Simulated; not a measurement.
# Stack of 2H-MoSSe under blue phosphorene, shifted by two thirds of the diagonal in a perpendicular field

Aim: how the stack of 2H-MoSSe under blue phosphorene, shifted by two thirds of the diagonal screens a field along its normal, and what the field does to its bands. A positive field points along +c.

Method: plane-wave DFT, PBE-D3(BJ), built-in PAW.

### Step 1. Starting point

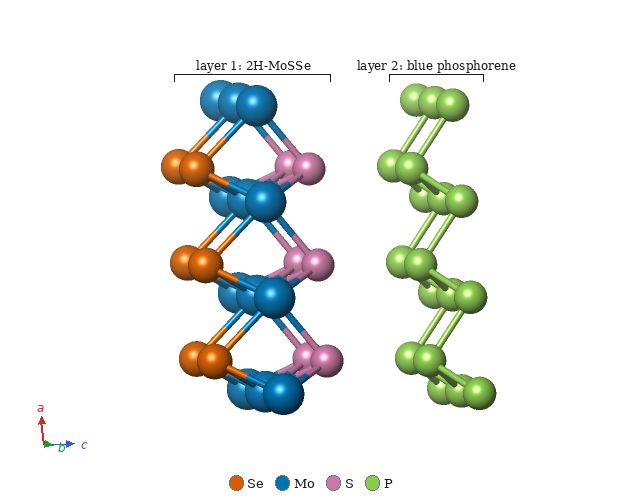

The starting structure, seen from the side, with the c axis across the page (selenium orange, molybdenum blue, sulfur pink, phosphorus green). 3×2×1 cells are drawn. Bonds to atoms that aren't drawn are left out. Some periodic images of atoms are drawn too.

The cell holds 5 atoms: 1 Se, 1 Mo, 1 S and 2 P. Cell: a = 3.265 Å, b = 3.265 Å, c = 46.433 Å, α = 90.0°, β = 90.0°, γ = 120.0°. Regions: layer 1: 2H-MoSSe, 3 atoms (1 Se, 1 Mo and 1 S); layer 2: blue phosphorene, 2 atoms (2 P). Vacuum lies along c.

### Step 2. Relaxation

The starting cell is a guess, so the in-plane lattice and the atoms are relaxed first, with the slab cut off from its images along the normal.

File input.yaml:

```yaml
crystal:
  lattice:
    - [3.265, 0.0, 0.0]
    - [-1.6325, 2.8275729434, 0.0]
    - [0.0, 0.0, 46.4330713784]
  atoms:
    - { symbol: Se, position: [0.3333333333, 0.6666666667, 0.4167288406] }
    - { symbol: Mo, position: [0.0, 0.0, 0.4556757681] }
    - { symbol: S, position: [0.3333333333, 0.6666666667, 0.4898032954] }
    - { symbol: P, position: [0.3333333333, 0.6666666667, 0.5565660554] }
    - { symbol: P, position: [0.0, 0.0, 0.5832711594] }
  periodic: [true, true, false]
kpoints:
  mp_grid: { grid: [12, 12, 1] }
hamiltonian:
  xc: pbe
  dispersion: d3bj
scf:
  occupations: { method: fermi_dirac, width: 0.05 }
  convergence: { dr2_threshold: 1.0e-09 }
relax:
  f_tol: 0.004
  max_steps: 90
  cell: {}
output:
  write_potential: true
  write_density: true
  volumetric_format: npy
```

Command:

```console
dft run input.yaml --threads 2 --pin off --max-ram 3072MiB --backend cpu --events-out ev --progress --plain --runs-dir out
```

Numbers of over 12 decimals in the logs are rounded to 6 here.

Output:

```text
Warning: relax.cell: scf.convergence.dr2_threshold = 1e-9 eV is looser than the 1.59001814369e-10 eV advised for a relaxation that steers and ends on the stress (1e-10 eV for each atom of the cell: 5, times the square of relax.cell.stress_2d_tol = 0.05 N/m over 17.7 Å (the atoms' height at the walk's start and 5 Å past either face), 2.820e-2 GPa, over a crystal's default 0.05). What an SCF threshold leaves in a stress goes as its square root, and in the free energy as the threshold itself, and one threshold admits the most on a small cell: [figures from the program's tests cut] Set scf.convergence.dr2_threshold to 1.59001814369e-10 eV or tighter. [rest of the remark cut]
Engine: dft, x86_64-unknown-linux-gnu
Pseudopotentials: kind: paw
Pseudopotential: Se, paw, valence charge 16, recommended cutoff 420 eV (normal), Se.paw
Pseudopotential: Mo, paw, valence charge 14, recommended cutoff 420 eV (normal), Mo.paw
Pseudopotential: S, paw, valence charge 6, recommended cutoff 420 eV (normal), S.paw
Pseudopotential: P, paw, valence charge 5, recommended cutoff 420 eV (normal), P.paw
Functional definition: PBE
  parameter kappa = 0.804
  parameter beta = 0.066725
  exchange = pbe_x(kappa = kappa, mu = beta*pi^2/3)
  correlation = pbe_c(beta = beta)
Crystal: 5 atoms, lattice volume = 428.671 Å³
Basis set: ecut = 420 eV, 8531 PW (Γ), exchange–correlation on 48×48×640 points (8 copies of the dense FFT grid, shifted against one another)
Bands: 28, of which v1, the nominal top of the filled ones, is band 23 counted from 1 (22 counted from 0)
Symmetry: 6 space group operations
Space group: P3m1 (ITA 156), of the structure as read, at distance tolerance 7.5e-5 Å
k-points: 19 of 144 (time reversal used)
Non-local potential: Se, projectors of the file, l = 0: 2, l = 1: 2, l = 2: 3, l = 3: 1
Non-local potential: Mo, projectors of the file, l = 0: 3, l = 1: 2, l = 2: 2, l = 3: 1
Non-local potential: S, projectors of the file, l = 0: 2, l = 1: 2, l = 2: 2
Non-local potential: P, projectors of the file, l = 0: 2, l = 1: 2, l = 2: 2
PAW form: soft (Blöchl's): semilocal exchange-correlation on the pseudo side does not see the compensation charge
PAW one-centre angular grid: Se, 590 points (default); XC on 64 Gauss nodes
PAW one-centre angular grid: Mo, 590 points (default); XC on 64 Gauss nodes
PAW one-centre angular grid: S, 110 points (default); XC on 64 Gauss nodes
PAW one-centre angular grid: P, 110 points (default); XC on 64 Gauss nodes
Initial density: superposition of atomic densities (neutral atoms: chi_scale 0, normalization atom), corrected by the library's trained network
Initial wavefunctions: pseudopotential atomic-orbital guess
Functional: x = pbe(κ = 0.804, μ = 0.219515), c = pbe(β = 0.066725)
SCF iter   1: F=—  HF=-12842.145417 eV  |F-HF|=—  |Δ(HF+E_count)|=         —  Δρ=2.87e-3  dr2=2.27e-1  ethr=1.77e-3  ⟨swp⟩=14.9  Hψ=4075  notcnv=0
preconditioner: auto → Resta (q_TF=auto, 1.881 Å⁻¹)  ε∞=2.5  [insulator: Δε(μ)=0.909 eV  Ē_g=7.707 eV  σ=0.050 eV  W_gap=1.00  n_scr=26 (ndim 8)  ℏωp=9.5 eV  f_vac=0.747  D(μ)=0.00/eV (n_scr^D=0)  ε∞_Penn≈2.5  vacuum switching on, ρ_ref=4.3e-3 e/Å³]
SCF iter   2: F=—  HF=-12842.193985 eV  |F-HF|=—  |Δ(HF+E_count)|=   4.86e-2  Δρ=4.33e-3  dr2=8.14e-1  ethr=4.93e-4  ⟨swp⟩=4.4  Hψ=1238  notcnv=0  defer=1  recentre
SCF iter   3: F=—  HF=-12842.134252 eV  |F-HF|=—  |Δ(HF+E_count)|=   5.97e-2  Δρ=1.42e-3  dr2=1.47e-2  ethr=4.93e-4  ⟨swp⟩=3.5  Hψ=1008  notcnv=0  defer=1
SCF iter   4: F=—  HF=-12842.135944 eV  |F-HF|=—  |Δ(HF+E_count)|=   1.69e-3  Δρ=5.26e-4  dr2=2.93e-3  ethr=3.20e-5  ⟨swp⟩=2.7  Hψ=961  notcnv=0  defer=1
SCF iter   5: F=—  HF=-12842.136269 eV  |F-HF|=—  |Δ(HF+E_count)|=   3.25e-4  Δρ=1.64e-4  dr2=2.57e-4  ethr=6.38e-6  ⟨swp⟩=3.3  Hψ=915  notcnv=0  defer=1
SCF iter   6: F=—  HF=-12842.136251 eV  |F-HF|=—  |Δ(HF+E_count)|=   1.83e-5  Δρ=1.06e-4  dr2=8.04e-5  ethr=5.59e-7  ⟨swp⟩=3.1  Hψ=950  notcnv=0  defer=1
SCF iter   7: F=—  HF=-12842.136256 eV  |F-HF|=—  |Δ(HF+E_count)|=   5.46e-6  Δρ=5.17e-5  dr2=3.32e-5  ethr=1.75e-7  ⟨swp⟩=2.7  Hψ=1068  notcnv=0  defer=1
SCF iter   8: F=—  HF=-12842.136256 eV  |F-HF|=—  |Δ(HF+E_count)|=   4.94e-7  Δρ=2.23e-5  dr2=4.39e-6  ethr=7.22e-8  ⟨swp⟩=2.4  Hψ=793  notcnv=0  defer=1
SCF iter   9: F=—  HF=-12842.136213 eV  |F-HF|=—  |Δ(HF+E_count)|=   4.22e-5  Δρ=5.62e-6  dr2=1.86e-7  ethr=9.54e-9  ⟨swp⟩=3.2  Hψ=1136  notcnv=0  defer=1
SCF iter  10: F=—  HF=-12842.136213 eV  |F-HF|=—  |Δ(HF+E_count)|=   1.06e-7  Δρ=2.15e-6  dr2=2.04e-8  ethr=4.04e-10  ⟨swp⟩=3.2  Hψ=1178  notcnv=0  defer=1
SCF iter  11: F=—  HF=-12842.136213 eV  |F-HF|=—  |Δ(HF+E_count)|=   1.33e-8  Δρ=8.37e-7  dr2=1.13e-8  ethr=4.44e-11  ⟨swp⟩=3.1  Hψ=1165  notcnv=0  defer=1
SCF iter  12: F=—  HF=-12842.136213 eV  |F-HF|=—  |Δ(HF+E_count)|=   1.20e-9  Δρ=3.66e-7  dr2=3.48e-9  ethr=2.46e-11  ⟨swp⟩=3.2  Hψ=921  notcnv=0  defer=1
SCF iter  13: F=-12842.136213 eV  HF=-12842.136213 eV  |F-HF|=2.98e-10  |Δ(HF+E_count)|=  3.78e-10  Δρ=1.44e-7  dr2=1.45e-10  ethr=2.17e-12  ⟨swp⟩=9.9  Hψ=4341  notcnv=0
SCF 1 converged in 13 iterations: F = -12842.136213 eV  dr2 = 1.45e-10
  greatest PAW one-centre occupation: 1.000 electrons in one spin orbital (limit 2), on the Se atom at site 0 (counted from 0), in its partial waves of l = 2
relax step   1: F+E_penalty+E_count = -12842.13621327 eV  Δ(F+E_penalty+E_count) = +0.000e0 eV  max|allowed force component| = 1.577e0 eV/Å  Δτ_max = 0.0000 Å  P = -5.103 N/m  Ω = 428.671 Å³  fix = [c, alpha, beta]  reactions: c -0.000 N/m  (13 SCF iters, accepted)
Crystal: 5 atoms, lattice volume = 424.999 Å³
Basis set: ecut = 420 eV, 8471 PW (Γ), exchange–correlation on 48×48×640 points (8 copies of the dense FFT grid, shifted against one another)
Initial density: handed on by an earlier stage of this run
Initial wavefunctions: those handed on with the density
iter 1 solved again at ethr=3.34e-4 eV; its pass at ethr=3.10e-3 eV (dr2=1.53e-1 eV) is discarded
SCF iter   1: F=—  HF=-12842.247527 eV  |F-HF|=—  |Δ(HF+E_count)|=         —  Δρ=5.94e-3  dr2=1.63e-1  ethr=3.34e-4  ⟨swp⟩=2.2  Hψ=4460  notcnv=0
preconditioner: auto → Resta (q_TF=auto, 1.883 Å⁻¹)  ε∞=2.4  [insulator: Δε(μ)=0.747 eV  Ē_g=8.065 eV  σ=0.050 eV  W_gap=1.00  n_scr=26 (ndim 8)  ℏωp=9.5 eV  f_vac=0.747  D(μ)=0.00/eV (n_scr^D=0)  ε∞_Penn≈2.4  vacuum switching on, ρ_ref=4.7e-3 e/Å³]
SCF iter   2: F=—  HF=-12842.235534 eV  |F-HF|=—  |Δ(HF+E_count)|=   1.20e-2  Δρ=3.63e-3  dr2=1.10e-1  ethr=3.34e-4  ⟨swp⟩=3.3  Hψ=929  notcnv=0  defer=2
[...]
SCF iter  11: F=—  HF=-12842.367600 eV  |F-HF|=—  |Δ(HF+E_count)|=   3.13e-8  Δρ=5.73e-7  dr2=2.63e-9  ethr=1.01e-10  ⟨swp⟩=3.6  Hψ=1190  notcnv=0
SCF iter  12: F=—  HF=-12842.367600 eV  |F-HF|=—  |Δ(HF+E_count)|=   3.41e-9  Δρ=7.60e-7  dr2=9.36e-9  ethr=2.17e-12  ⟨swp⟩=12.6  Hψ=4385  notcnv=0
SCF iter  13: F=-12842.367600 eV  HF=-12842.367600 eV  |F-HF|=1.60e-10  |Δ(HF+E_count)|=  5.06e-10  Δρ=1.45e-7  dr2=3.20e-10  ethr=2.17e-12  ⟨swp⟩=8.9  Hψ=3841  notcnv=0
SCF 3 converged in 13 iterations: F = -12842.367600 eV  dr2 = 3.20e-10
relax step   3: F+E_penalty+E_count = -12842.36759958 eV  Δ(F+E_penalty+E_count) = -1.456e-1 eV  max|allowed force component| = 2.441e-1 eV/Å  Δτ_max = 0.1924 Å  P = -1.568 N/m  Ω = 422.929 Å³  energy of the carried Pulay correction = +1.585e-4 eV  fix = [c, alpha, beta]  reactions: c -0.000 N/m  (13 SCF iters, accepted)
[...]
relax step   4: F+E_penalty+E_count = -12842.37414769 eV  Δ(F+E_penalty+E_count) = -6.548e-3 eV  max|allowed force component| = 9.252e-2 eV/Å  Δτ_max = 0.1463 Å  P = -0.354 N/m  Ω = 420.200 Å³  energy of the carried Pulay correction = +2.346e-4 eV  fix = [c, alpha, beta]  reactions: c -0.000 N/m  (13 SCF iters, accepted)
[...]
relax step   5: F+E_penalty+E_count = -12842.37239660 eV  Δ(F+E_penalty+E_count) = +1.751e-3 eV  max|allowed force component| = 3.717e-1 eV/Å  Δτ_max = 0.0541 Å  P = +0.196 N/m  Ω = 419.306 Å³  energy of the carried Pulay correction = +2.596e-4 eV  fix = [c, alpha, beta]  (11 SCF iters, rejected (line search))
[...]
relax step   6: F+E_penalty+E_count = -12842.37585977 eV  Δ(F+E_penalty+E_count) = -1.712e-3 eV  max|allowed force component| = 2.334e-2 eV/Å  Δτ_max = 0.0262 Å  P = -0.049 N/m  Ω = 419.096 Å³  energy of the carried Pulay correction = +2.656e-4 eV  fix = [c, alpha, beta]  reactions: c -0.000 N/m  (10 SCF iters, accepted)
[...]
relax step   7: F+E_penalty+E_count = -12842.37667436 eV  Δ(F+E_penalty+E_count) = -8.146e-4 eV  max|allowed force component| = 1.376e-2 eV/Å  Δτ_max = 0.0433 Å  P = +0.048 N/m  Ω = 418.793 Å³  energy of the carried Pulay correction = +2.740e-4 eV  fix = [c, alpha, beta]  reactions: c +0.000 N/m  (11 SCF iters, accepted)
[...]
relax step   8: F+E_penalty+E_count = -12842.37668916 eV  Δ(F+E_penalty+E_count) = -1.480e-5 eV  max|allowed force component| = 6.634e-4 eV/Å  Δτ_max = 0.0023 Å  P = -0.002 N/m  Ω = 418.994 Å³  energy of the carried Pulay correction = +2.684e-4 eV  fix = [c, alpha, beta]  reactions: c -0.000 N/m  (8 SCF iters, accepted)
Initial wavefunctions: pseudopotential atomic-orbital guess (no wavefunctions were taken with the density)
iter 1 solved again at ethr=2.34e-7 eV; its pass at ethr=3.10e-3 eV (dr2=1.08e-4 eV) is discarded
SCF iter   1: F=—  HF=-12842.376433 eV  |F-HF|=—  |Δ(HF+E_count)|=         —  Δρ=1.26e-5  dr2=9.57e-8  ethr=2.34e-7  ⟨swp⟩=6.2  Hψ=6718  notcnv=0
SCF iter   2: F=—  HF=-12842.376428 eV  |F-HF|=—  |Δ(HF+E_count)|=   5.02e-6  Δρ=6.35e-6  dr2=2.35e-8  ethr=2.08e-10  ⟨swp⟩=4.6  Hψ=1693  notcnv=0
SCF iter   3: F=—  HF=-12842.376428 eV  |F-HF|=—  |Δ(HF+E_count)|=   4.59e-8  Δρ=1.44e-6  dr2=1.37e-8  ethr=5.12e-11  ⟨swp⟩=2.8  Hψ=1060  notcnv=0
SCF iter   4: F=—  HF=-12842.376428 eV  |F-HF|=—  |Δ(HF+E_count)|=   1.96e-9  Δρ=8.16e-7  dr2=1.28e-8  ethr=2.98e-11  ⟨swp⟩=2.9  Hψ=904  notcnv=0
SCF iter   5: F=—  HF=-12842.376428 eV  |F-HF|=—  |Δ(HF+E_count)|=  6.02e-10  Δρ=4.43e-7  dr2=2.65e-9  ethr=2.79e-11  ⟨swp⟩=1.5  Hψ=572  notcnv=0
SCF iter   6: F=-12842.376428 eV  HF=-12842.376428 eV  |F-HF|=1.60e-10  |Δ(HF+E_count)|=  3.82e-11  Δρ=1.49e-7  dr2=1.22e-10  ethr=2.17e-12  ⟨swp⟩=12.5  Hψ=4544  notcnv=0
SCF 9 converged in 6 iterations: F = -12842.376428 eV  dr2 = 1.22e-10
relax step   9: F+E_penalty+E_count = -12842.37642794 eV  Δ(F+E_penalty+E_count) = +2.612e-4 eV  max|allowed force component| = 6.080e-4 eV/Å  Δτ_max = 0.0000 Å  P = -0.004 N/m  Ω = 418.994 Å³  fix = [c, alpha, beta]  reactions: c -0.000 N/m  stress off target by 3.81e-3 N/m on what of the cell is left free  SCF on the basis re-selected at this cell (its energy is not comparable with the rows above)  (6 SCF iters)
basis re-selected at this cell: Δ(F+E_penalty+E_count) = +2.612e-4 eV, ΔP = -0.002 N/m vs the last step (what re-selecting the basis moved, of the pressure what is left beyond the Pulay correction that the steps carried, after the strain that the cell walked since its last selection, with what the two solves' SCF thresholds leave and, on support functions, any second-order correction that the steps lacked; it is no m [...]
WARN: The output density's exchange-correlation potential varies sharply where the density is thin. Do not read a vacuum level from v_tot or v_xc, or from such a field of the output density. On a cell that repeats whose density bears no net charge and no dipole along the vacuum's axis use v_es (v_loc + v_h of the components); under efield.dipole_correction with no amplitude use v_es + v_field, which holds any externa [...]
SCF converged after 6 iterations
Free energy (F): -12842.376428 eV
Harris-Foulkes:  -12842.376428 eV  (|F-HF|=1.60e-10)
Internal energy: -12842.376428 eV  (E = F + TS)
E sigma→0 (E₀):  -12842.376428 eV
Entropy (-TS):   -0.000000 eV (-0.000 meV/atom)
Fermi energy:    -4.676551 eV
--- Per-component energies (eV) ---
  E_band       = -1206.096602
  E_kinetic    = 807.584090
  E_local      = -184079.058540  (includes V_loc(G=0)·N_el)
  E_nonlocal   = -356.324420
  E_hartree    = 91451.509203
  E_xc         = -507.978345
  E_vxc        = -536.391527  (∫ρ·V_xc dr)
  E_paw        = -6851.497863  (= ΣΔE_a)
  E_vpaw       = 55.075116  (= ΣTr[D̂ρ^β])
  E_aug_tail   = -0.000554  (compensation charges beyond the density's cutoff)
  E_ewald      = 86695.002287
  E_disp       = -1.612286  (pairwise vdW)
  E_smearing   = -0.000000  (= −TS)
  E_closure    = 0.000000  (closes the sum)
  Σ components = -12842.376428   (vs F -12842.376428, Δ=0.00e0)
--- Forces (eV/Å), atoms counted from 1 ---
  atom   1  Se     0.00000000    -0.00000000     0.00019747
  atom   2  Mo    -0.00000000     0.00000000     0.00049667
  atom   3  S      0.00000000    -0.00000000    -0.00060835
  atom   4  P      0.00000000     0.00000000    -0.00031177
  atom   5  P      0.00000000    -0.00000000     0.00022435
  max |Σ_I F_I| component: 1.62e-6 eV/Å
--- 2D stress c σ (N/m, compression-positive) ---
       -0.003812      -0.000000      -0.000000
       -0.000000      -0.003812      -0.000000
       -0.000000      -0.000000      -0.000000
  P = ½ c Tr σ = -0.0038 N/m
--- Band table (eV; the first three rows and the last of 19) ---
  k-point 0: bands = [... 19 lower, -6.4524, -5.7779, -5.7779, -5.3897, -2.7265, -2.7265, -2.3859, -2.3859, ... 1 higher]
  k-point 1: bands = [... 19 lower, -6.6947, -6.3820, -6.0443, -5.4215, -2.9047, -2.7710, -2.6415, -2.4463, ... 1 higher]
  k-point 2: bands = [... 19 lower, -6.7791, -6.6131, -6.2758, -5.5958, -3.4261, -2.9740, -2.8874, -2.7308, ... 1 higher]
  k-point 18: bands = [... 19 lower, -7.9172, -7.6032, -7.4052, -5.5873, -3.9530, -3.8145, -2.7450, -2.2283, ... 1 higher]
  the weakly bound empty levels are not read free of the cell's end (no_gap_told)
--- Relaxed structure (8 steps of the walk, 7 accepted, 1 SCFs on fresh bases) ---
  F+E_penalty+E_count = -12842.37642794 eV   max|allowed force component| = 6.080e-4 eV/Å   (the final SCF, on the basis selected at the relaxed cell)
  cell:  # Å, volume = 418.9938 Å³
    - [3.227935, 0, 0]
    - [-1.613967, 2.795474, 0]
    - [0, 0, 46.4330713784]
  atoms:
    - { symbol: Se, position: [0.333333, 0.666667, 0.414515] }
    - { symbol: Mo, position: [-8.074586179099714e-18, -3.3306690740693413e-17, 0.451247] }
    - { symbol: S, position: [0.333333, 0.666667, 0.484165] }
    - { symbol: P, position: [0.333333, 0.666667, 0.562587] }
    - { symbol: P, position: [1.141297304278949e-17, -3.3306690740693395e-17, 0.589531] }
```

It took 5.8 min on 2 threads of Intel Xeon at 2.50GHz (Skylake/Cascade Lake), shared host; peak memory 0.74 GiB.

The steps of the relaxation:

```tsv
step	energy less that of the first step (eV)	largest force component (eV/Å)	volume (Å³)
1	0.0000	1.5774	428.67
2	-0.0858	2.1088	425.00
3	-0.2314	0.2441	422.93
4	-0.2379	0.0925	420.20
5	-0.2362	0.3717	419.31
6	-0.2396	0.0233	419.10
7	-0.2405	0.0138	418.79
8	-0.2405	0.0007	418.99
9*	-0.2402	0.0006	418.99
```

Relaxation steps marked * repeat the geometry before them on a plane-wave basis chosen anew for their cell, so energy and pressure can jump there. Relaxation step 5 was tried and not accepted.

The run keeps the 6 symmetry operations that it works with, so distortions that break them were not tested.

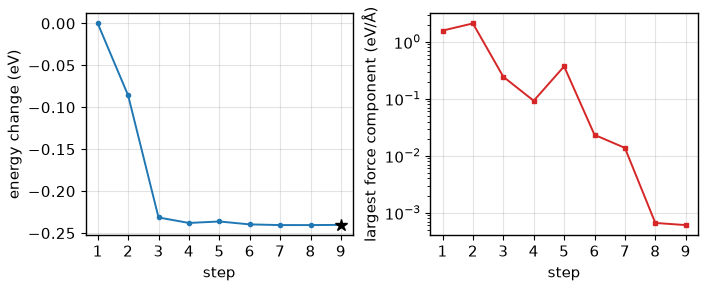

Energy and largest force along the relaxation. Stars mark steps on a basis chosen anew.

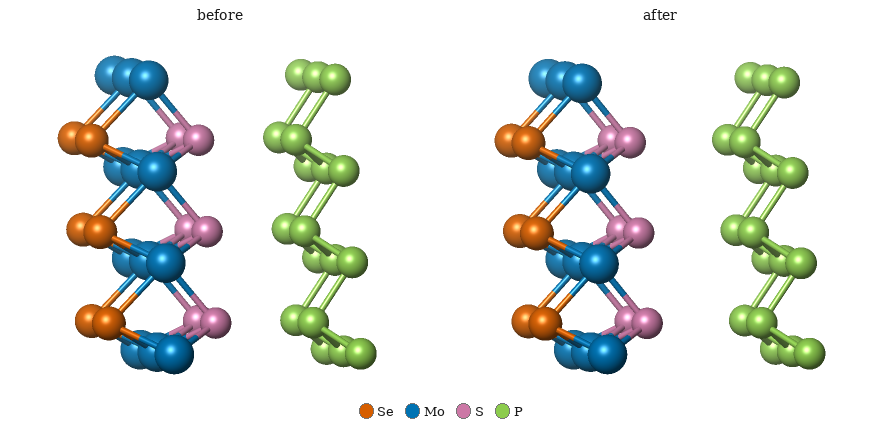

Before and after, at one scale. Bonds to atoms that aren't drawn are left out.

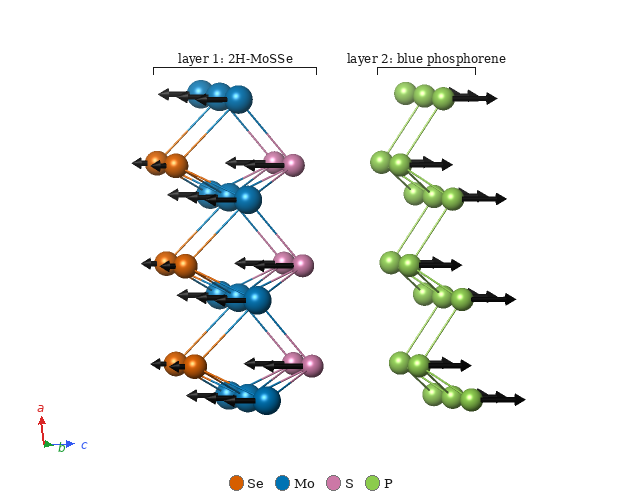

Displacements in the relaxation, exaggerated, measured against the changing cell; the longest in the cell stands for 0.29 Å. Bonds to atoms that aren't drawn are left out. 3×2×1 cells are drawn. Some periodic images of atoms are drawn too.

```tsv
cell as run	before	after	change
a (Å)	3.265	3.228	-1.1 %
b (Å)	3.265	3.228	-1.1 %
```

The atoms that moved most (Å, along periodic axes as changes of fractional coordinates times the final cell, across vacuum about the mean position):

```tsv
atom	dx	dy	dz	length
P5	0.000	0.000	0.291	0.291
P4	0.000	0.000	0.280	0.280
S3	0.000	0.000	-0.262	0.262
Mo2	0.000	0.000	-0.206	0.206
Se1	0.000	0.000	-0.103	0.103
```

The relaxed structure:

```xyz
5
Lattice="3.2279 0.0000 0.0000 -1.6140 2.7955 0.0000 0.0000 0.0000 46.4331" Properties=species:S:1:pos:R:3
Se    0.0000    1.8636   19.2472
Mo    0.0000    0.0000   20.9528
S     0.0000    1.8636   22.4813
P     0.0000    1.8636   26.1226
P     0.0000    0.0000   27.3737
```

The lattice constant a goes from 3.265 to 3.228 Å.

(Part 1 of 2 ends here.)

[Logs are printed without paths, hosts, clocks, repeated set-up lines and the standing remarks that a program may print on its own settings, such as how far it seeks lower states.]

[Hosts, paths, dates, database ids (printed as entryN), source tags and the programs' standing remarks are cut or masked in the printed files.]

[Maps of the electrostatic potential energy from the program leave out the sawtooth potential of an applied field or a dipole correction, so their vacuum need not be flat; planar profiles and work functions include it.]
